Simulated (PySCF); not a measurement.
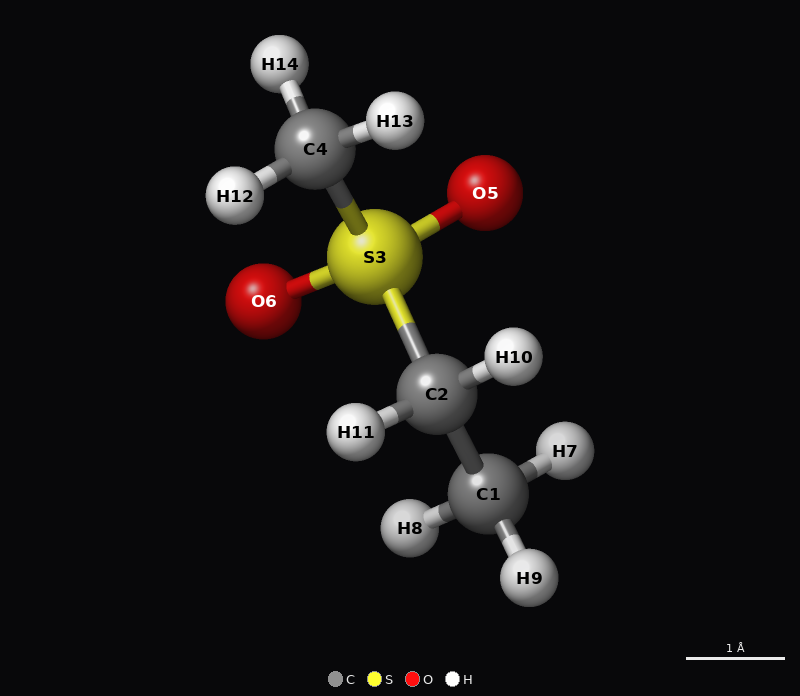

Orthographic view with a scale bar. The geometry was computed by an optimisation with PBE0-D3(BJ)/def2-SVP. No frequency run is at hand to confirm it as a minimum.

Give an XYZ file in the frame of the picture: x to the right, y up, z towards the viewer, origin at the mean of the atomic positions.

```xyz
14
C3H8O2S
C    0.87  -1.76  -0.59
C    0.35  -0.74   0.40
S   -0.29   0.67  -0.52
C   -0.91   1.78   0.74
O    0.84   1.33  -1.17
O   -1.44   0.22  -1.30
H    1.66  -1.32  -1.21
H    0.07  -2.11  -1.25
H    1.29  -2.62  -0.05
H    1.13  -0.35   1.06
H   -0.49  -1.13   1.00
H   -1.73   1.30   1.29
H   -0.08   2.07   1.41
H   -1.27   2.66   0.19
```

Run time: the PBE0-D3(BJ)/def2-SVP geometry optimisation behind this (14 atoms in its input) took 70 s (wall time) on one thread of Arm Neoverse V2, with a peak memory of 0.49 GiB. The host was shared with other jobs.
